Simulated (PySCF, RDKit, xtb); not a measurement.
# Si2H5O+: from the formula to a structure, part 3 of 3

Given the formula Si2H5O+ (charge +1) and nothing else, which arrangement of the atoms is the most stable in the gas at 400 K, and what are its properties?

xtb, the unnamed code and PySCF; isolated molecules.

### Step 14. Density, orbitals and dipole (PBE0/def2-TZVPD)

job.py reads:

```python
from pyscf import gto, dft

mol = gto.M(
    atom='''
O       -2.603351       1.064428       1.622298
Si      -2.764699       0.926954       3.187866
Si      -2.411048       1.223336      -0.133674
H       -1.556196       0.651633       4.004083
H       -4.118621       1.077633       3.776534
H       -1.060291       1.819923      -0.305899
H       -2.524992      -0.181002      -0.610545
H       -3.530968       2.105489      -0.554632
''',
    charge=1,
    verbose=3,
    basis='def2-tzvpd',
    max_memory=3720,
)

myscf = dft.RKS(mol, xc='pbe0')
myscf = myscf.density_fit(auxbasis='def2-universal-jkfit')
myscf.grids.level = 3
myscf.max_cycle = 100
myscf.conv_tol = 1e-09
myscf.kernel()
if not myscf.converged:
    myscf = myscf.newton().run(myscf.mo_coeff, myscf.mo_occ)

e_final = myscf.e_tot
print('Final energy', e_final)
grad = myscf.nuc_grad_method().kernel()
dip = myscf.dip_moment()
pop, q = myscf.mulliken_pop()
```

Launch:

```console
$ OMP_NUM_THREADS=2 python job.py
```

Output:

```text
converged SCF energy = -656.690130239328
Final energy -656.6901302393276
--------------- DFRKS gradients ---------------
         x                y                z
0 O     0.0017145070     0.0013390168    -0.0178007833
1 Si    -0.0031621701    -0.0027633026     0.0306320372
2 Si     0.0014624592     0.0020150575    -0.0132913501
3 H     0.0041262689    -0.0009359290     0.0027750088
4 H    -0.0046118725     0.0005198963     0.0019996147
5 H     0.0046896303     0.0019092943    -0.0008724553
6 H    -0.0003834582    -0.0049801231    -0.0016825440
7 H    -0.0038336379     0.0028982115    -0.0017601135
----------------------------------------------

WARN: System has nonzero charge 1; the dipole moment is origin-dependent.
Location of origin: [0. 0. 0.]

Dipole moment(X, Y, Z, Debye): -12.85581,  4.80769, 11.40039
 ** Mulliken pop  **
pop of  0 O 1s            0.79191
pop of  0 O 2s            1.17897
pop of  0 O 3s            0.56358
pop of  0 O 4s            0.93771
pop of  0 O 5s            0.22998
pop of  0 O 6s           -0.13855
pop of  0 O 2px           0.69069
pop of  0 O 2py           0.62552
pop of  0 O 2pz           0.58229
pop of  0 O 3px           0.72337
pop of  0 O 3py           0.67155
pop of  0 O 3pz           0.62973
pop of  0 O 4px           0.31368
pop of  0 O 4py           0.32517
pop of  0 O 4pz          -0.05827
pop of  0 O 5px           0.00024
pop of  0 O 5py           0.00548
pop of  0 O 5pz          -0.11660
pop of  0 O 3dxy          0.00000
pop of  0 O 3dyz          0.00013
pop of  0 O 3dz^2         0.00022
pop of  0 O 3dxz          0.00011
pop of  0 O 3dx2-y2       0.00000
pop of  0 O 4dxy          0.00010
pop of  0 O 4dyz          0.00309
pop of  0 O 4dz^2         0.00359
pop of  0 O 4dxz          0.00295
pop of  0 O 4dx2-y2       0.00007
pop of  0 O 5dxy          0.00027
pop of  0 O 5dyz          0.00770
pop of  0 O 5dz^2        -0.00422
pop of  0 O 5dxz         -0.00507
pop of  0 O 5dx2-y2      -0.00000
pop of  0 O 4f-3          0.00000
pop of  0 O 4f-2          0.00002
pop of  0 O 4f-1          0.00041
pop of  0 O 4f+0          0.00056
pop of  0 O 4f+1          0.00041
pop of  0 O 4f+2          0.00002
pop of  0 O 4f+3          0.00000
pop of  1 Si 1s           2.00483
pop of  1 Si 2s           0.57418
pop of  1 Si 3s           1.39158
pop of  1 Si 4s           0.96491
pop of  1 Si 5s           0.51899
pop of  1 Si 6s           0.00446
pop of  1 Si 2px          1.38378
pop of  1 Si 2py          1.35955
pop of  1 Si 2pz          1.37972
pop of  1 Si 3px          0.55751
pop of  1 Si 3py          0.57284
pop of  1 Si 3pz          0.55957
pop of  1 Si 4px          0.23043
pop of  1 Si 4py          0.11950
pop of  1 Si 4pz          0.20876
pop of  1 Si 5px          0.58557
pop of  1 Si 5py          0.16513
pop of  1 Si 5pz          0.42662
pop of  1 Si 6px          0.12097
pop of  1 Si 6py          0.03077
pop of  1 Si 6pz          0.05259
pop of  1 Si 3dxy         0.00200
pop of  1 Si 3dyz         0.03185
pop of  1 Si 3dz^2        0.05181
pop of  1 Si 3dxz         0.08241
pop of  1 Si 3dx2-y2      0.01092
pop of  1 Si 4dxy         0.00243
pop of  1 Si 4dyz         0.03650
pop of  1 Si 4dz^2        0.02331
pop of  1 Si 4dxz         0.11675
pop of  1 Si 4dx2-y2      0.01392
pop of  1 Si 5dxy        -0.00006
pop of  1 Si 5dyz         0.00007
pop of  1 Si 5dz^2        0.00255
pop of  1 Si 5dxz        -0.00342
pop of  1 Si 5dx2-y2      0.00116
pop of  1 Si 4f-3         0.00060
pop of  1 Si 4f-2         0.00113
pop of  1 Si 4f-1         0.01492
pop of  1 Si 4f+0         0.01064
pop of  1 Si 4f+1         0.01676
pop of  1 Si 4f+2         0.00443
pop of  1 Si 4f+3         0.00208
pop of  2 Si 1s           2.00479
pop of  2 Si 2s           0.57320
pop of  2 Si 3s           1.39223
pop of  2 Si 4s           0.92252
pop of  2 Si 5s           0.58810
pop of  2 Si 6s           0.00329
pop of  2 Si 2px          1.38088
pop of  2 Si 2py          1.38097
pop of  2 Si 2pz          1.36509
pop of  2 Si 3px          0.55952
pop of  2 Si 3py          0.55951
pop of  2 Si 3pz          0.56875
pop of  2 Si 4px          0.21715
pop of  2 Si 4py          0.21768
pop of  2 Si 4pz          0.14549
pop of  2 Si 5px          0.54639
pop of  2 Si 5py          0.54795
pop of  2 Si 5pz          0.26007
pop of  2 Si 6px          0.11180
pop of  2 Si 6py          0.11190
pop of  2 Si 6pz          0.04765
pop of  2 Si 3dxy         0.02844
pop of  2 Si 3dyz         0.02293
pop of  2 Si 3dz^2        0.04803
pop of  2 Si 3dxz         0.01945
pop of  2 Si 3dx2-y2      0.02594
pop of  2 Si 4dxy         0.03167
pop of  2 Si 4dyz         0.03775
pop of  2 Si 4dz^2        0.04231
pop of  2 Si 4dxz         0.03328
pop of  2 Si 4dx2-y2      0.02751
pop of  2 Si 5dxy         0.00407
pop of  2 Si 5dyz        -0.00190
pop of  2 Si 5dz^2        0.00300
pop of  2 Si 5dxz        -0.00414
pop of  2 Si 5dx2-y2      0.00404
pop of  2 Si 4f-3         0.00494
pop of  2 Si 4f-2         0.00129
pop of  2 Si 4f-1         0.01072
pop of  2 Si 4f+0         0.00993
pop of  2 Si 4f+1         0.01335
pop of  2 Si 4f+2         0.00190
pop of  2 Si 4f+3         0.00063
pop of  3 H 1s            0.23141
pop of  3 H 2s            0.49521
pop of  3 H 3s            0.11745
pop of  3 H 2px           0.00607
pop of  3 H 2py           0.00050
pop of  3 H 2pz           0.00293
pop of  3 H 3px           0.00098
pop of  3 H 3py           0.00157
pop of  3 H 3pz           0.00051
pop of  4 H 1s            0.23140
pop of  4 H 2s            0.49528
pop of  4 H 3s            0.11707
pop of  4 H 2px           0.00746
pop of  4 H 2py           0.00030
pop of  4 H 2pz           0.00174
pop of  4 H 3px          -0.00030
pop of  4 H 3py           0.00168
pop of  4 H 3pz           0.00146
pop of  5 H 1s            0.23881
pop of  5 H 2s            0.52669
pop of  5 H 3s            0.16344
pop of  5 H 2px           0.00654
pop of  5 H 2py           0.00187
pop of  5 H 2pz           0.00047
pop of  5 H 3px          -0.00489
pop of  5 H 3py           0.00502
pop of  5 H 3pz           0.00031
pop of  6 H 1s            0.23849
pop of  6 H 2s            0.52684
pop of  6 H 3s            0.16453
pop of  6 H 2px           0.00078
pop of  6 H 2py           0.00689
pop of  6 H 2pz           0.00117
pop of  6 H 3px           0.00674
pop of  6 H 3py          -0.00736
pop of  6 H 3pz           0.00130
pop of  7 H 1s            0.23884
pop of  7 H 2s            0.52665
pop of  7 H 3s            0.16290
pop of  7 H 2px           0.00466
pop of  7 H 2py           0.00321
pop of  7 H 2pz           0.00101
pop of  7 H 3px          -0.00293
pop of  7 H 3py           0.00234
pop of  7 H 3pz           0.00099
 ** Mulliken atomic charges  **
charge of    0O =      0.03316
charge of    1Si =      0.36496
charge of    2Si =      0.12992
charge of    3H =      0.14338
charge of    4H =      0.14390
charge of    5H =      0.06174
charge of    6H =      0.06063
charge of    7H =      0.06232
```

Run time: 17 s. Hardware: 2 threads of Arm Neoverse V1, shared host; peak memory 1.5 GiB.

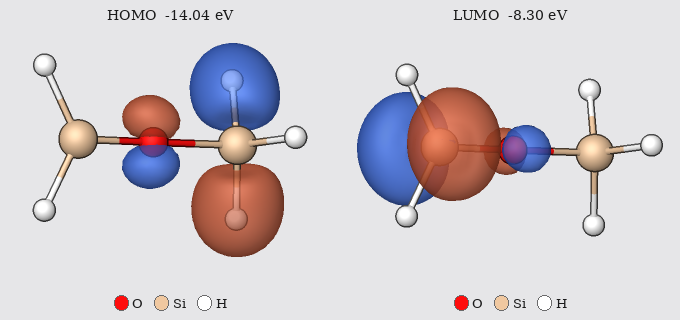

Frontier orbitals of this run, surfaces at ±0.2 Å^-3/2.

### Step 15. Electronic excitations (TD-CAM-B3LYP/def2-SVPD)

An in-house driver calls PySCF's response routines at TD-CAM-B3LYP/def2-SVPD; it has no typed input.

Output:

```text
coarse grid: 7440 points
cycle   1  E = -656.5141038195  dE =  2.223e-01  |g| = 6.963e-01  |ddm| = 2.720e+00
cycle   2  E = -656.3835491016  dE =  1.306e-01  |g| = 1.114e+00  |ddm| = 1.533e+00
cycle   3  E = -656.6211631248  dE = -2.376e-01  |g| = 7.392e-02  |ddm| = 8.029e-01
cycle   4  E = -656.6225393570  dE = -1.376e-03  |g| = 1.057e-02  |ddm| = 1.589e-01
cycle   5  E = -656.6225724314  dE = -3.307e-05  |g| = 1.005e-03  |ddm| = 2.793e-02
cycle   6  E = -656.6225728886  dE = -4.572e-07  |g| = 2.227e-04  |ddm| = 3.705e-03
final grid: 61920 points
cycle   7  E = -656.7134087643  dE = -3.321e-06  |g| = 1.070e-03  |ddm| = 1.577e-02
cycle   8  E = -656.7134085343  dE =  2.300e-07  |g| = 1.603e-03  |ddm| = 2.392e-03
cycle   9  E = -656.7134089960  dE = -4.617e-07  |g| = 4.294e-05  |ddm| = 1.018e-03
cycle  10  E = -656.7134089970  dE = -9.926e-10  |g| = 2.209e-05  |ddm| = 1.532e-04
converged SCF energy = -656.7134089970

Static polarisability (au): isotropic 49.516, principal 41.401 46.945 60.200

Singlet excitations
state   eV       nm        f      main configurations
  1   4.9571    250.1   0.00033   H->L 0.72, H-2->L 0.27
  2   5.8781    210.9   0.09294   H-1->L 0.98
  3   6.4477    192.3   0.00064   H-2->L 0.70, H->L 0.25
  4   7.3376    169.0   0.00387   H->L+1 0.83
  5   7.5692    163.8   0.00022   H-1->L+1 0.82
  6   7.8008    158.9   0.00014   H-5->L 0.94
  7   7.9858    155.3   0.06488   H-3->L 0.94
  8   8.4252    147.2   0.01116   H-4->L 0.89

Triplet excitations (Tamm-Dancoff, eV): 4.6784 5.1690 6.1347
```

Run time: 4.8 s. Hardware: 2 threads of Arm Neoverse V1, shared host; peak memory 0.41 GiB.

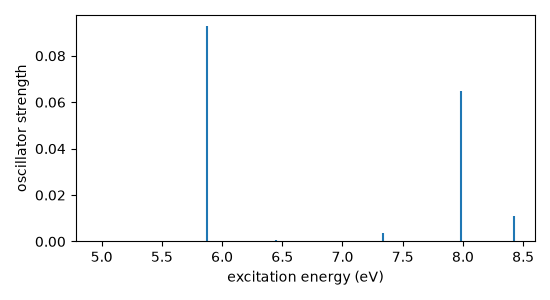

Vertical excitations as sticks.

The roots found:

```csv
excited state,energy (eV),strength
1,4.957,0.0003
2,5.878,0.0929
3,6.448,0.0006
4,7.338,0.0039
5,7.569,0.0002
6,7.801,0.0001
7,7.986,0.0649
8,8.425,0.0112
```

### Step 16. NMR shieldings (GIAO PBE0/pcSseg-1)

An in-house driver calls PySCF's response routines at GIAO PBE0/pcSseg-1; it has no typed input.

Output:

```text
coarse grid: 7440 points
cycle   1  E = -656.4714475168  dE =  2.823e-01  |g| = 7.233e-01  |ddm| = 2.507e+00
cycle   2  E = -656.1041690677  dE =  3.673e-01  |g| = 1.524e+00  |ddm| = 1.381e+00
cycle   3  E = -656.5715693511  dE = -4.674e-01  |g| = 1.192e-01  |ddm| = 1.045e+00
cycle   4  E = -656.5750051153  dE = -3.436e-03  |g| = 2.732e-02  |ddm| = 1.518e-01
cycle   5  E = -656.5751295552  dE = -1.244e-04  |g| = 3.339e-03  |ddm| = 2.533e-02
cycle   6  E = -656.5751323416  dE = -2.786e-06  |g| = 5.133e-04  |ddm| = 3.772e-03
final grid: 61920 points
cycle   7  E = -656.6020757322  dE =  6.394e-07  |g| = 7.975e-03  |ddm| = 7.779e-03
cycle   8  E = -656.6020482615  dE =  2.747e-05  |g| = 1.462e-02  |ddm| = 1.199e-02
cycle   9  E = -656.6020862643  dE = -3.800e-05  |g| = 4.590e-04  |ddm| = 8.310e-03
cycle  10  E = -656.6020863098  dE = -4.555e-08  |g| = 4.772e-05  |ddm| = 4.101e-04
cycle  11  E = -656.6020863103  dE = -4.815e-10  |g| = 8.953e-06  |ddm| = 5.802e-05
converged SCF energy = -656.6020863103

GIAO shielding tensors (ppm)
atom      isotropic    diamagn.    paramagn.     s11        s22        s33       span
  0 O      125.201     397.333    -272.132    -18.844     36.971    357.476    376.320
  1 Si     227.777     877.819    -650.043    128.492    254.980    299.858    171.366
  2 Si     338.055     877.050    -538.995    294.584    299.066    420.516    125.932
  3 H       24.396      27.500      -3.104     21.258     22.168     29.762      8.504
  4 H       24.399      23.317       1.082     21.265     22.164     29.768      8.503
  5 H       25.330      29.252      -3.922     22.321     24.244     29.426      7.105
  6 H       25.383      28.618      -3.235     22.465     24.198     29.486      7.021
  7 H       25.325      25.450      -0.125     22.307     24.243     29.423      7.116
```

Wall time 3.3 s (2 threads of Arm Neoverse V1, shared host); peak memory 0.34 GiB.

Isotropic shieldings, averaged over atoms that the bond graph makes equivalent (absolute, not shifts):

```csv
atoms,shielding (ppm)
O1,125.2
Si2,227.8
Si3,338.1
"H4, H5",24.40
"H6, H7, H8",25.35
```

### Step 17. One electron fewer at the same geometry (PBE0/def2-TZVPD)

start.xyz reads:

```xyz
8
H5OSi2
O     -2.603351     1.064428     1.622298
Si    -2.764699     0.926954     3.187866
Si    -2.411048     1.223336    -0.133674
H     -1.556196     0.651633     4.004083
H     -4.118621     1.077633     3.776534
H     -1.060291     1.819923    -0.305899
H     -2.524992    -0.181002    -0.610545
H     -3.530968     2.105489    -0.554632
```

run.py reads:

```python
from pyscf import gto, dft

mol = gto.Mole()
mol.atom = 'start.xyz'
mol.verbose = 3
mol.spin = 1
mol.basis = 'def2-tzvpd'
mol.max_memory = 3720
mol.charge = 2
mol.build()

calc0 = dft.UKS(mol)
calc0.xc = 'pbe0'
calc0 = calc0.density_fit(auxbasis='def2-universal-jkfit')
calc0.conv_tol = 1e-09
calc0.grids.level = 3
calc0.max_cycle = 100
calc0.kernel()
if not calc0.converged:
    calc0 = calc0.newton().run(calc0.mo_coeff, calc0.mo_occ)
for _ in range(3):
    mo, _, stable, _ = calc0.stability(return_status=True)
    if stable:
        break
    calc0.kernel(calc0.make_rdm1(mo, calc0.mo_occ))

etot = calc0.e_tot
print('E = %.10f Eh' % etot)
```

Launch:

```console
$ OMP_NUM_THREADS=2 python run.py
```

Output:

```text
WARN: HOMO -0.359044432464402 >= LUMO -0.359044432464406

converged SCF energy = -656.090767461111  <S^2> = 0.76138594  2S+1 = 2.0113537
<class 'pyscf.df.df_jk.DFUKS'> wavefunction is stable in the internal stability analysis
E = -656.0907674611 Eh
```

Run time: 3.3 min. Hardware: 2 threads of Arm Neoverse V1, shared host; peak memory 0.76 GiB.

### Step 18. One electron more at the same geometry (PBE0/def2-TZVPD)

input.py reads:

```python
from pyscf import gto, dft

system = gto.Mole()
system.atom = '''
O     -2.603351     1.064428     1.622298
Si    -2.764699     0.926954     3.187866
Si    -2.411048     1.223336    -0.133674
H     -1.556196     0.651633     4.004083
H     -4.118621     1.077633     3.776534
H     -1.060291     1.819923    -0.305899
H     -2.524992    -0.181002    -0.610545
H     -3.530968     2.105489    -0.554632
'''
system.spin = 1
system.max_memory = 3720
system.charge = 0
system.verbose = 3
system.basis = 'def2-tzvpd'
system.build()

calc0 = dft.UKS(system, xc='pbe0')
calc0 = calc0.density_fit(auxbasis='def2-universal-jkfit')
calc0.grids.level = 3
calc0.conv_tol = 1e-09
calc0.max_cycle = 100
calc0.kernel()
if not calc0.converged:
    calc0 = calc0.newton().run(calc0.mo_coeff, calc0.mo_occ)
for _ in range(3):
    mo, _, stable, _ = calc0.stability(return_status=True)
    if stable:
        break
    calc0.kernel(calc0.make_rdm1(mo, calc0.mo_occ))

etot = calc0.e_tot
print(f'total energy: {etot:.8f} hartree')
```

Launch:

```console
$ OMP_NUM_THREADS=2 python input.py
```

Output:

```text
WARN: HOMO -0.120251832180097 >= LUMO -0.120251832180099

converged SCF energy = -656.92332479057  <S^2> = 0.75720512  2S+1 = 2.0071922
<class 'pyscf.df.df_jk.DFUKS'> wavefunction is stable in the internal stability analysis
total energy: -656.92332479 hartree
```

Run time: 3.4 min. Hardware: 2 threads of Arm Neoverse V1, shared host; peak memory 0.75 GiB.

### Step 19. The triplet at the same geometry (PBE0/def2-TZVPD)

input.py reads:

```python
from pyscf import gto, dft

mol = gto.M(
    atom=[
    ('O', (-2.603351, 1.064428, 1.622298)),
    ('Si', (-2.764699, 0.926954, 3.187866)),
    ('Si', (-2.411048, 1.223336, -0.133674)),
    ('H', (-1.556196, 0.651633, 4.004083)),
    ('H', (-4.118621, 1.077633, 3.776534)),
    ('H', (-1.060291, 1.819923, -0.305899)),
    ('H', (-2.524992, -0.181002, -0.610545)),
    ('H', (-3.530968, 2.105489, -0.554632)),
],
    verbose=3,
    basis='def2-tzvpd',
    spin=2,
    charge=1,
    max_memory=3720,
)

mf = dft.UKS(mol, xc='pbe0')
mf = mf.density_fit(auxbasis='def2-universal-jkfit')
mf.grids.level = 3
mf.conv_tol = 1e-09
mf.max_cycle = 100
mf.kernel()
if not mf.converged:
    mf = mf.newton().run(mf.mo_coeff, mf.mo_occ)
for _ in range(3):
    mo, _, stable, _ = mf.stability(return_status=True)
    if stable:
        break
    mf.kernel(mf.make_rdm1(mo, mf.mo_occ))

energy = mf.e_tot
print('Final energy', energy)
```

Launch:

```console
$ OMP_NUM_THREADS=2 python input.py
```

Output:

```text
WARN: HOMO -0.120251832180097 >= LUMO -0.359044432464406

WARN: HOMO -0.336593746365367 >= LUMO -0.407474004024159

WARN: HOMO -0.371731757898885 >= LUMO -0.505139201817116

WARN: HOMO -0.376418667183714 >= LUMO -0.47986761910057

WARN: HOMO -0.362786681337127 >= LUMO -0.472707762778938

WARN: HOMO -0.369245139904493 >= LUMO -0.473759774764318

WARN: HOMO -0.370411412423366 >= LUMO -0.473599861786255

WARN: HOMO -0.370159192685918 >= LUMO -0.473230545173749

WARN: HOMO -0.370212194699008 >= LUMO -0.473320812158832

WARN: HOMO -0.370158711531744 >= LUMO -0.473344206768957

WARN: HOMO -0.370135096364891 >= LUMO -0.47333701638405

WARN: HOMO -0.370128896675027 >= LUMO -0.473337150239502

WARN: HOMO -0.370125871001974 >= LUMO -0.473337444864882

WARN: HOMO -0.370125968032653 >= LUMO -0.473337199694143

converged SCF energy = -656.524215590333  <S^2> = 2.0093972  2S+1 = 3.0062582
<class 'pyscf.df.df_jk.DFUKS'> wavefunction is stable in the internal stability analysis
Final energy -656.5242155903329
```

Run time: 3.5 min. Hardware: 2 threads of Arm Neoverse V1, shared host; peak memory 0.76 GiB.

### Step 20. Stability of the closed-shell solution (PBE0/def2-SVP)

run.py reads:

```python
from pyscf import gto, dft

molecule = gto.M(
    atom=[
    ('O', (-2.603351, 1.064428, 1.622298)),
    ('Si', (-2.764699, 0.926954, 3.187866)),
    ('Si', (-2.411048, 1.223336, -0.133674)),
    ('H', (-1.556196, 0.651633, 4.004083)),
    ('H', (-4.118621, 1.077633, 3.776534)),
    ('H', (-1.060291, 1.819923, -0.305899)),
    ('H', (-2.524992, -0.181002, -0.610545)),
    ('H', (-3.530968, 2.105489, -0.554632)),
],
    spin=0,
    verbose=3,
    basis='def2-svp',
    max_memory=3720,
    charge=1,
)

ks = dft.RKS(molecule, xc='pbe0')
ks = ks.density_fit(auxbasis='def2-universal-jkfit')
ks.grids.level = 3
ks.max_cycle = 100
ks.kernel()
if not ks.converged:
    ks = ks.newton().run(ks.mo_coeff, ks.mo_occ)

etot = ks.e_tot
print('E(%s) = %.9f' % ('PBE0', etot))
mo_i, mo_e, stable_i, stable_e = ks.stability(internal=True, external=True, return_status=True)
print('stable: internal', stable_i, 'external', stable_e)
```

Launch:

```console
$ OMP_NUM_THREADS=2 python run.py
```

Output:

```text
converged SCF energy = -656.387313090796
E(PBE0) = -656.387313091
<class 'pyscf.df.df_jk.DFRKS'> wavefunction is stable in the internal stability analysis
<class 'pyscf.df.df_jk.DFRKS'> wavefunction is stable in the real -> complex stability analysis
<class 'pyscf.df.df_jk.DFRKS'> wavefunction is stable in the RHF/RKS -> UHF/UKS stability analysis
stable: internal True external True
```

Wall time 35 s (2 threads of Arm Neoverse V1, shared host); peak memory 0.46 GiB.

### Step 21. Outcome

What follows sums up all 3 parts.

| quantity | value |
| --- | --- |
| lowest structure found | [SiH2+]O[SiH3], singlet |
| next finalist | O[SiH+][SiH3], singlet, 18.0 kcal/mol higher in G |
| share at equilibrium, among the finalists | 100.0 % |
| funnel | 30 starts, 24 minima at GFN2-xTB from these starts (28 with those found later), 8 screening runs, 1 rescued, 3 relaxed, 3 ranked |
| lowest excitation (TD-CAM-B3LYP/def2-SVPD) | 4.96 eV (f = 0.000) |
| strongest of the states computed, same level | 5.88 eV (f = 0.093) |
| lowest triplet excitation, same level, Tamm-Dancoff | 4.68 eV |

The search ends on `[SiH2+]O[SiH3]`. The margin of 18.0 kcal/mol over the next finalist is beyond the usual error of the last level; it says nothing of structures that weren't ranked. GFN2-xTB, HF/STO-3G, r2SCAN-D4/def2-SVP, BLYP-D3(BJ)/def2-SVP, HF/def2-SVP and MP2/def2-SVP already put its bonding pattern lowest among the structures in one piece. Lowest found is not proven lowest: the search is finite, and each finalist counts with one conformer. Patterns outside the rules of the enumeration were met only by chance.
